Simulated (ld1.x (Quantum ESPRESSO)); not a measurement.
# Pseudopotential generation for Au: PAW, LDA (PW92)

Do these settings give a usable potential? It is generated, then checked for transferability, scattering, ghosts and hardness.

Method: ld1.x (Quantum ESPRESSO) 7.5, LDA (PW92), scalar-relativistic.

## (1) Starting point

Typed settings, in words:

- element: gold (Au, Z = 79)
- type: PAW
- frozen core: [Kr] 4d10
- valence charge: 33
- reference configuration: 4f14 5s2 5p6 5d10 6s0 6p0 (charge +1)
- partial waves: 5s (bound): rcut 1.20, rcutus 1.55 bohr; 6s (bound, empty): rcut 1.20, rcutus 1.55 bohr; 5p (bound): rcut 1.50, rcutus 1.95 bohr; 6p (bound, empty): rcut 1.50, rcutus 1.95 bohr; 5d (bound): rcut 1.55, rcutus 1.95 bohr; 5d channel at -0.7 Ry: rcut 1.55, rcutus 1.95 bohr; 4f (bound): rcut 0.70, rcutus 0.75 bohr; 4f channel at -4.35 Ry: rcut 0.70, rcutus 0.75 bohr
- local potential: all-electron potential smoothed inside 1.60 bohr (lloc = -1)
- core correction: Bessel-smoothed model core, default radius (core density twice the valence density)
- augmentation charge: BG, radius 0.65 bohr

The nodes and maxima of the atom's own shells, from an earlier all-electron run, set the scale for the radii.

All-electron outer shells of the reference configuration (LDA (PW92), scalar-relativistic, ld1.x):

```json
{"shell": "4p", "level (eV)": "-554.28", "outermost node (bohr)": "0.22", "outermost maximum (bohr)": "0.40"}
{"shell": "4d", "level (eV)": "-334.39", "outermost node (bohr)": "0.20", "outermost maximum (bohr)": "0.41"}
{"shell": "5s", "level (eV)": "-117.35", "outermost node (bohr)": "0.48", "outermost maximum (bohr)": "0.84"}
{"shell": "4f", "level (eV)": "-90.11", "outermost node (bohr)": "–", "outermost maximum (bohr)": "0.37"}
{"shell": "5p", "level (eV)": "-68.67", "outermost node (bohr)": "0.52", "outermost maximum (bohr)": "0.96"}
{"shell": "5d", "level (eV)": "-15.62", "outermost node (bohr)": "0.56", "outermost maximum (bohr)": "1.21"}
{"shell": "6s", "level (eV)": "-13.60", "outermost node (bohr)": "1.11", "outermost maximum (bohr)": "2.24"}
{"shell": "6p", "level (eV)": "-6.88", "outermost node (bohr)": "1.31", "outermost maximum (bohr)": "2.98"}
```

## (2) The generation run

Input file Au.in:

```
 &input
   title='Au', zed=79., rel=1, dft='PW', iswitch=3,
   config='[Xe] 4f14 5d10 6s0 6p0',
   nld=4, rlderiv=2.15, eminld=-11.0, emaxld=5.0, deld=0.04
 /
 &inputp
   pseudotype=3, lpaw=.true., tm=.true., lloc=-1, rcloc=1.60,
   nlcc=.true., new_core_ps=.true.,
   which_augfun='BG', rmatch_augfun=0.65,
   file_pseudopw='Au.UPF', file_wfcaegen='ae.wfc', file_wfcncgen='nc.wfc', file_beta='beta', file_chi='chi', file_wfcusgen='us.wfc'
 /
8
5S  1  0   2.00   0.00  1.20  1.55  0.0
6S  2  0   0.00   0.00  1.20  1.55  0.0
5P  2  1   6.00   0.00  1.50  1.95  0.0
6P  3  1   0.00   0.00  1.50  1.95  0.0
5D  3  2  10.00   0.00  1.55  1.95  0.0
5D  3  2   0.00  -0.70  1.55  1.95  0.0
4F  4  3  14.00   0.00  0.70  0.75  0.0
4F  4  3   0.00  -4.35  0.70  0.75  0.0
 &test
   configts(1)='4f14 5s2 5p6 5d10 6s0 6p0'
 /
```

On the command line:

```bash
$ ld1.x < Au.in > Au.out
```

The output, Au.out (without the banner and most projector matrices):

```text
     Program LD1 v.7.5
     --------------------------- All-electron run ----------------------------

     Au
     scalar relativistic calculation

     atomic number is 79.00
     dft =PW   lsd =0 sic =0 latt =0  beta=0.20 tr2=1.0E-14
     Exchange-correlation= PW
                           (   1   4   0   0   0   0   0)
     mesh =1279 r(mesh) = 100.03820 a.u. xmin = -7.00 dx = 0.01250
     1 Ry =  13.60569312 eV, c = 137.03599908

     n l     nl                  e(Ry)          e(Ha)          e(eV)
     1 0     1S 1( 2.00)     -5933.7075     -2966.8538    -80732.2035
     2 0     2S 1( 2.00)     -1047.5396      -523.7698    -14252.5029
     2 1     2P 1( 6.00)      -905.9360      -452.9680    -12325.8871
     3 0     3S 1( 2.00)      -247.6996      -123.8498     -3370.1250
     3 1     3P 1( 6.00)      -206.6387      -103.3193     -2811.4625
     4 0     4S 1( 2.00)       -54.2054       -27.1027      -737.5019
     4 1     4P 1( 6.00)       -40.7389       -20.3695      -554.2815
     3 2     3D 1(10.00)      -162.7321       -81.3660     -2214.0828
     5 0     5S 1( 2.00)        -8.6249        -4.3124      -117.3475
     5 1     5P 1( 6.00)        -5.0474        -2.5237       -68.6733
     4 2     4D 1(10.00)       -24.5774       -12.2887      -334.3924
     4 3     4F 1(14.00)        -6.6230        -3.3115       -90.1109
     5 2     5D 1(10.00)        -1.1480        -0.5740       -15.6199
     6 0     6S 1( 0.00)        -0.9993        -0.4996       -13.5958
     6 1     6P 1( 0.00)        -0.5059        -0.2529        -6.8827

     final scf error:  8.5E-15 reached in  29 iterations

     Etot =  -38002.008095 Ry,  -19001.004048 Ha, -517043.660205 eV

     Ekin =   42519.941539 Ry,   21259.970770 Ha,  578513.276188 eV
     Encl =  -94540.106891 Ry,  -47270.053446 Ha,-1286283.682174 eV
     Eh   =   14721.332701 Ry,    7360.666351 Ha,  200293.935092 eV
     Exc  =    -703.175445 Ry,    -351.587722 Ha,   -9567.189310 eV

     normalization and overlap integrals

     s(1S/1S) =  1.000000  <r> =   0.0169  <r2> =    0.0004  r(max) =   0.0104
     s(2S/2S) =  1.000000  <r> =   0.0712  <r2> =    0.0060  r(max) =   0.0604
     s(2P/2P) =  1.000000  <r> =   0.0643  <r2> =    0.0050  r(max) =   0.0501
     s(3S/3S) =  1.000000  <r> =   0.1840  <r2> =    0.0387  r(max) =   0.1704
     s(3P/3P) =  1.000000  <r> =   0.1852  <r2> =    0.0398  r(max) =   0.1683
     s(4S/4S) =  1.000000  <r> =   0.4073  <r2> =    0.1872  r(max) =   0.3841
     s(4P/4P) =  1.000000  <r> =   0.4339  <r2> =    0.2140  r(max) =   0.4038
     s(3D/3D) =  1.000000  <r> =   0.1677  <r2> =    0.0329  r(max) =   0.1378
     s(5S/5S) =  1.000000  <r> =   0.9261  <r2> =    0.9630  r(max) =   0.8441
     s(5P/5P) =  1.000000  <r> =   1.0725  <r2> =    1.3027  r(max) =   0.9565
     s(4D/4D) =  1.000000  <r> =   0.4586  <r2> =    0.2431  r(max) =   0.4088
     s(4F/4F) =  1.000000  <r> =   0.4988  <r2> =    0.3017  r(max) =   0.3746
     s(5D/5D) =  1.000000  <r> =   1.5766  <r2> =    2.9625  r(max) =   1.2129
     s(6S/6S) =  1.000000  <r> =   2.6141  <r2> =    7.7347  r(max) =   2.2379
     s(6P/6P) =  1.000000  <r> =   3.5573  <r2> =   14.4503  r(max) =   2.9834

     ------------------------ End of All-electron run ------------------------

     --------------------- Generating PAW atomic setup --------------------

      Generating local potential from pseudized AE potential:
      Matching radius rcloc =   1.6000

      Local pseudo, rcloc= 1.617 Estimated cut-off energy=     9.45 Ry

      Computing core charge for nlcc:

       r > 0.27 : true rho core
      Core charge pseudized with two Bessel functions
      Integrated core pseudo-charge :  34.12
      Wfc-us  5S rcutus= 1.538  Estimated cut-off energy=    23.74 Ry
      Wfc-us  6S rcutus= 1.538  Estimated cut-off energy=    47.85 Ry
      Wfc-us  5P rcutus= 1.926  Estimated cut-off energy=    23.70 Ry
      Wfc-us  6P rcutus= 1.926  Estimated cut-off energy=    44.30 Ry
      Wfc-us  5D rcutus= 1.926  Estimated cut-off energy=    31.44 Ry
      Wfc-us  5D rcutus= 1.926  Estimated cut-off energy=    33.82 Ry
      Wfc-us  4F rcutus= 0.745  Estimated cut-off energy=   288.45 Ry
      Wfc-us  4F rcutus= 0.745  Estimated cut-off energy=   314.09 Ry

     Required augmentation: BG   radius:    0.650000
     Message from routine us2paw:
     WARNING: using Bloechl style augmentation functions is not a good idea, as analytical overlap are not implemented in pwscf: use BESSEL or GAUSS instead.
     Message from routine us2paw:
     WARNING: using Bloechl style augmentation functions is not a good idea, as analytical overlap are not implemented in pwscf: use BESSEL or GAUSS instead.
     Message from routine us2paw:
     WARNING: using Bloechl style augmentation functions is not a good idea, as analytical overlap are not implemented in pwscf: use BESSEL or GAUSS instead.
     Message from routine us2paw:
     WARNING: using Bloechl style augmentation functions is not a good idea, as analytical overlap are not implemented in pwscf: use BESSEL or GAUSS instead.
     [... 1 repeated line left out ...]
     WARNING: using Bloechl style augmentation functions is not a good idea, as analytical overlap are not implemented in pwscf: use BESSEL or GAUSS instead.
     [... 1 repeated line left out ...]
     WARNING: using Bloechl style augmentation functions is not a good idea, as analytical overlap are not implemented in pwscf: use BESSEL or GAUSS instead.
     [... 1 repeated line left out ...]
     WARNING: using Bloechl style augmentation functions is not a good idea, as analytical overlap are not implemented in pwscf: use BESSEL or GAUSS instead.
     [... 1 repeated line left out ...]
     WARNING: using Bloechl style augmentation functions is not a good idea, as analytical overlap are not implemented in pwscf: use BESSEL or GAUSS instead.
     [... 1 repeated line left out ...]
     WARNING: using Bloechl style augmentation functions is not a good idea, as analytical overlap are not implemented in pwscf: use BESSEL or GAUSS instead.
     [... 1 repeated line left out ...]
     WARNING: using Bloechl style augmentation functions is not a good idea, as analytical overlap are not implemented in pwscf: use BESSEL or GAUSS instead.
     [... 1 repeated line left out ...]
     WARNING: using Bloechl style augmentation functions is not a good idea, as analytical overlap are not implemented in pwscf: use BESSEL or GAUSS instead.
     [... 1 repeated line left out ...]
     WARNING: using Bloechl style augmentation functions is not a good idea, as analytical overlap are not implemented in pwscf: use BESSEL or GAUSS instead.
     [... 1 repeated line left out ...]
     WARNING: using Bloechl style augmentation functions is not a good idea, as analytical overlap are not implemented in pwscf: use BESSEL or GAUSS instead.
     [... 1 repeated line left out ...]
     WARNING: using Bloechl style augmentation functions is not a good idea, as analytical overlap are not implemented in pwscf: use BESSEL or GAUSS instead.
     [... 1 repeated line left out ...]
     WARNING: using Bloechl style augmentation functions is not a good idea, as analytical overlap are not implemented in pwscf: use BESSEL or GAUSS instead.
     [... 1 repeated line left out ...]
     WARNING: using Bloechl style augmentation functions is not a good idea, as analytical overlap are not implemented in pwscf: use BESSEL or GAUSS instead.
     [... 1 repeated line left out ...]
     WARNING: using Bloechl style augmentation functions is not a good idea, as analytical overlap are not implemented in pwscf: use BESSEL or GAUSS instead.
     [... 1 repeated line left out ...]
     WARNING: using Bloechl style augmentation functions is not a good idea, as analytical overlap are not implemented in pwscf: use BESSEL or GAUSS instead.
     [... 1 repeated line left out ...]
     WARNING: using Bloechl style augmentation functions is not a good idea, as analytical overlap are not implemented in pwscf: use BESSEL or GAUSS instead.
     [... 1 repeated line left out ...]
     WARNING: using Bloechl style augmentation functions is not a good idea, as analytical overlap are not implemented in pwscf: use BESSEL or GAUSS instead.
     [... 1 repeated line left out ...]
     WARNING: using Bloechl style augmentation functions is not a good idea, as analytical overlap are not implemented in pwscf: use BESSEL or GAUSS instead.
     [... 1 repeated line left out ...]
     WARNING: using Bloechl style augmentation functions is not a good idea, as analytical overlap are not implemented in pwscf: use BESSEL or GAUSS instead.
     [... 1 repeated line left out ...]
     WARNING: using Bloechl style augmentation functions is not a good idea, as analytical overlap are not implemented in pwscf: use BESSEL or GAUSS instead.
     [... 1 repeated line left out ...]
     WARNING: using Bloechl style augmentation functions is not a good idea, as analytical overlap are not implemented in pwscf: use BESSEL or GAUSS instead.
     [... 1 repeated line left out ...]
     WARNING: using Bloechl style augmentation functions is not a good idea, as analytical overlap are not implemented in pwscf: use BESSEL or GAUSS instead.
     [... 1 repeated line left out ...]
     WARNING: using Bloechl style augmentation functions is not a good idea, as analytical overlap are not implemented in pwscf: use BESSEL or GAUSS instead.
     [... 1 repeated line left out ...]
     WARNING: using Bloechl style augmentation functions is not a good idea, as analytical overlap are not implemented in pwscf: use BESSEL or GAUSS instead.
     [... 1 repeated line left out ...]
     WARNING: using Bloechl style augmentation functions is not a good idea, as analytical overlap are not implemented in pwscf: use BESSEL or GAUSS instead.
     Gaussians generated with zeta:    76.562500

     Estimated PAW energy =-1755.797511 Ryd

     The PAW screened D coefficients
     9.23675     5.77300     0.00000     0.00000     0.00000     0.00000
     0.00000     0.00000
     5.77300     2.78930     0.00000     0.00000     0.00000     0.00000
     0.00000     0.00000
     0.00000     0.00000    -1.78741     1.70419     0.00000     0.00000
     0.00000     0.00000
     0.00000     0.00000     1.70419     1.04954     0.00000     0.00000
     0.00000     0.00000
     0.00000     0.00000     0.00000     0.00000    -0.36608    -0.20723
     0.00000     0.00000
     0.00000     0.00000     0.00000     0.00000    -0.20723    -0.11506
     0.00000     0.00000
     0.00000     0.00000     0.00000     0.00000     0.00000     0.00000
   -24.96625   -12.75886
     0.00000     0.00000     0.00000     0.00000     0.00000     0.00000
   -12.75886    -6.74143

     The PAW descreened D coefficients (US)
   -50.15502   -33.54173     0.00000     0.00000     0.00000     0.00000
     0.00000     0.00000
   -33.54173   -20.08094     0.00000     0.00000     0.00000     0.00000
     0.00000     0.00000
     0.00000     0.00000    36.50730   -25.30929     0.00000     0.00000
     0.00000     0.00000
     0.00000     0.00000   -25.30929   -32.83146     0.00000     0.00000
     0.00000     0.00000
     0.00000     0.00000     0.00000     0.00000    15.76401     9.99438
     0.00000     0.00000
     0.00000     0.00000     0.00000     0.00000     9.99438     6.32564
     0.00000     0.00000
     0.00000     0.00000     0.00000     0.00000     0.00000     0.00000
    19.03424    12.36005
     0.00000     0.00000     0.00000     0.00000     0.00000     0.00000
    12.36005     7.68618

     ------------------- End of pseudopotential generation -------------------

     [... the all-electron block is printed once more ...]


     Computing logarithmic derivative in   2.14218
     Computing logarithmic derivative in   2.14218
     Computing the partial wave expansion
     R is outside the sphere for l=    0 j= 0.00
     R is outside the sphere for l=    0 j= 0.00
     R is outside the sphere for l=    1 j= 0.00
     R is outside the sphere for l=    1 j= 0.00
     R is outside the sphere for l=    2 j= 0.00
     R is outside the sphere for l=    2 j= 0.00
     R is outside the sphere for l=    3 j= 0.00
     R is outside the sphere for l=    3 j= 0.00

     ---------------------- Testing the pseudopotential ----------------------

     Au
     scalar relativistic calculation

     atomic number is 79.00   valence charge is 33.00
     dft = SLA  PW   NOGX NOGC   lsd =0 sic =0 latt =0  beta=0.20 tr2=1.0E-14
     mesh =1279 r(mesh) = 100.03820 xmin = -7.00 dx = 0.01250

     n l     nl             e AE (Ry)        e PS (Ry)    De AE-PS (Ry)
     4 3     4F   1(14.00)       -6.62303       -6.62303        0.00000
     1 0     5S   1( 2.00)       -8.62488       -8.62488       -0.00000
     2 1     5P   1( 6.00)       -5.04739       -5.04740        0.00000
     3 2     5D   1(10.00)       -1.14804       -1.14804        0.00000
     2 0     6S   1( 0.00)       -0.99927       -0.99927       -0.00000
     3 1     6P   1( 0.00)       -0.50587       -0.50587       -0.00000

     eps = 1.1E-15  iter = 11

     Etot =  -38002.008095 Ry,  -19001.004048 Ha, -517043.660205 eV
     Etotps = -1755.797516 Ry,    -877.898758 Ha,  -23888.842189 eV

     Ekin =    1867.564187 Ry,     933.782093 Ha,   25409.505214 eV
     Encl =   -3953.835117 Ry,   -1976.917559 Ha,  -53794.667264 eV
     Ehrt =    1033.648852 Ry,     516.824426 Ha,   14063.509071 eV
     Ecxc =    -703.175437 Ry,    -351.587719 Ha,   -9567.189210 eV
     (Ecc =    -236.686562 Ry,    -118.343281 Ha,   -3220.284732 eV)

     ---------------------- End of pseudopotential test ----------------------
```

It took 2.5 s on 1 thread of Neoverse-V1, shared host. (Generation and the later configuration tests together.)

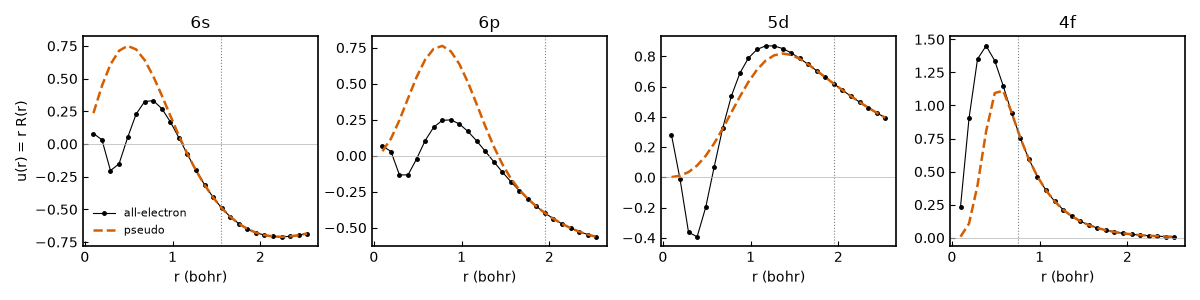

Bound waves of the atom and their pseudo partners (6s, 6p, 5d, 4f), with the matching radii dotted. The curves join 26 sampled radii, too few to resolve the innermost nodes.

[end of part 1 of 2]
